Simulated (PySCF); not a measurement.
**C$_{8}$H$_{6}$O (SMILES C#C/C=C\c1ccco1): density, localisation and related maps**

| atom | x (Å) | y (Å) | z (Å) |
| --- | --- | --- | --- |
| C | -2.7417 | 0.6902 | 1.5217 |
| C | -2.2396 | -0.2545 | 0.9432 |
| C | -1.6893 | -1.3745 | 0.2751 |
| C | -0.4695 | -1.4329 | -0.3122 |
| C | 0.5239 | -0.3995 | -0.3899 |
| C | 0.6180 | 0.9065 | 0.0395 |
| C | 1.8952 | 1.3744 | -0.3736 |
| C | 2.4873 | 0.3279 | -1.0235 |
| O | 1.6730 | -0.7371 | -1.0385 |
| H | -3.1860 | 1.5222 | 2.0355 |
| H | -2.3190 | -2.2690 | 0.2360 |
| H | -0.1796 | -2.3704 | -0.7944 |
| H | -0.1479 | 1.4486 | 0.5863 |
| H | 2.3232 | 2.3610 | -0.2107 |
| H | 3.4525 | 0.2042 | -1.5086 |

Geometry: PBE0-D3(BJ)/def2-SVP.

The calculation used PySCF 2.14.0, PBE0/def2-SVPD, SCF density, gas phase.

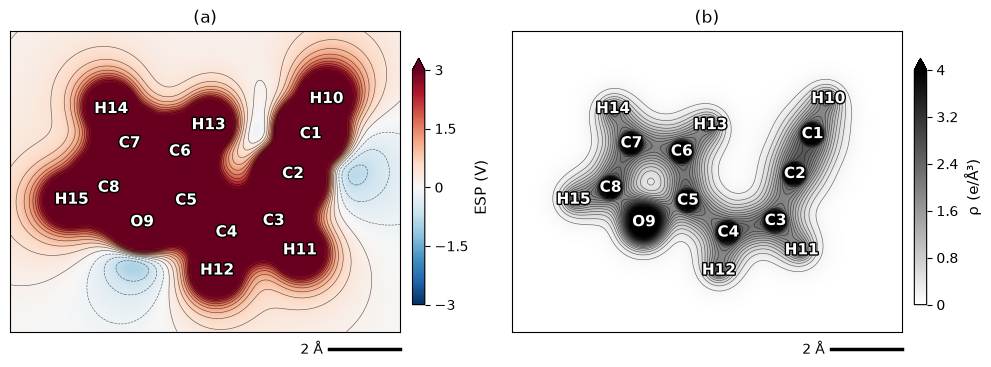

Figure 1. (a) molecular electrostatic potential; (b) total electron density on the molecular plane.

Interpret the plot.

Atoms in the plane: C, O and H. C–C (1.22 Å): ρ is about 2.6 e/Å³ halfway. C–O (1.34 Å): the density is about 2.4 e/Å³ at the midpoint. C–H (1.07 Å): ρ is about 2 e/Å³ halfway. C–C (1.36 Å): ρ is about 2.2 e/Å³ halfway. In this plane, outside the dense part of the molecule, the potential is most negative (−1.0 V) near O9.

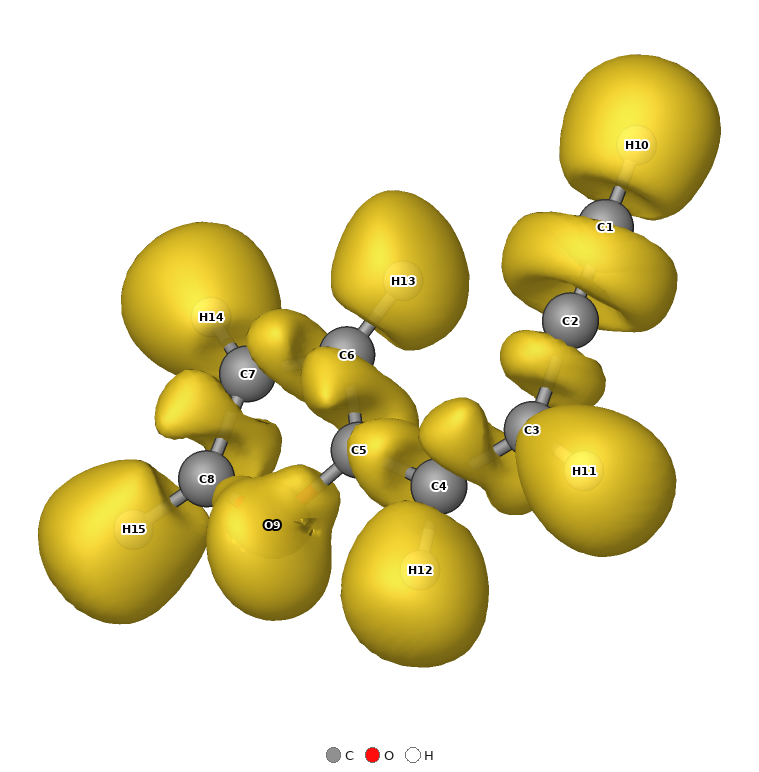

Figure 2. Isosurface of the ELF at 0.75 (yellow), seen at a tilt. Core shells and regions of very low density are left out.

Identify the bonds, lone pairs and shells in this picture.

At this value the surface marks out seven regions between bonded C–C atoms (shared pairs), six regions around hydrogen nuclei and one region on O in which the atom's valence shell and bonds are merged. Along the contacts the grid gives the following. C–C (1.22 Å): the ELF peaks at about 0.85 between the atoms: a short, multiple covalent bond. C–O (1.34 Å): the ELF peaks at about 0.90 between the atoms: a shared but strongly polarised pair.

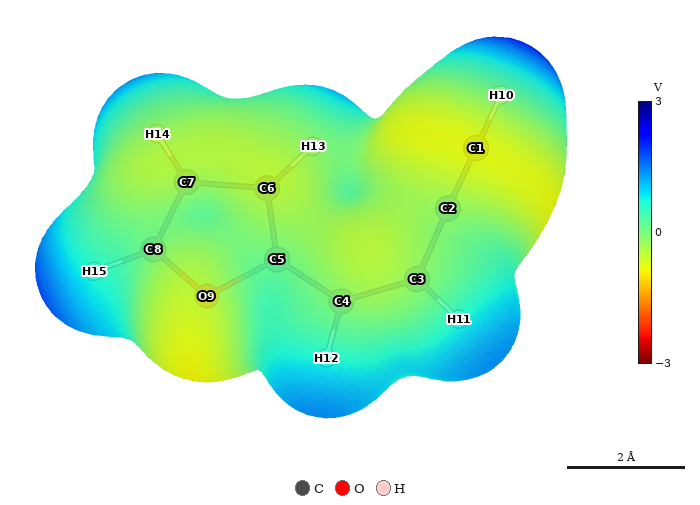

Figure 3. The electrostatic potential painted on the density surface at 0.004 e/bohr³, seen at a tilt; red is negative and blue positive.

Describe the electrostatic potential map.

The most negative region (about −0.9 V) lies over C1, C2 and O9, the most positive (about +2.1 V) over H10.

How polar is the molecule by this calculation?

Its dipole moment is 0.92 D.

Run time: the TDDFT PBE0/def2-SVPD run behind this (15 atoms in its input) needed 25 s of wall time on one thread of AMD EPYC 9R45, with a peak memory of 0.93 GiB. The host was shared with other jobs.
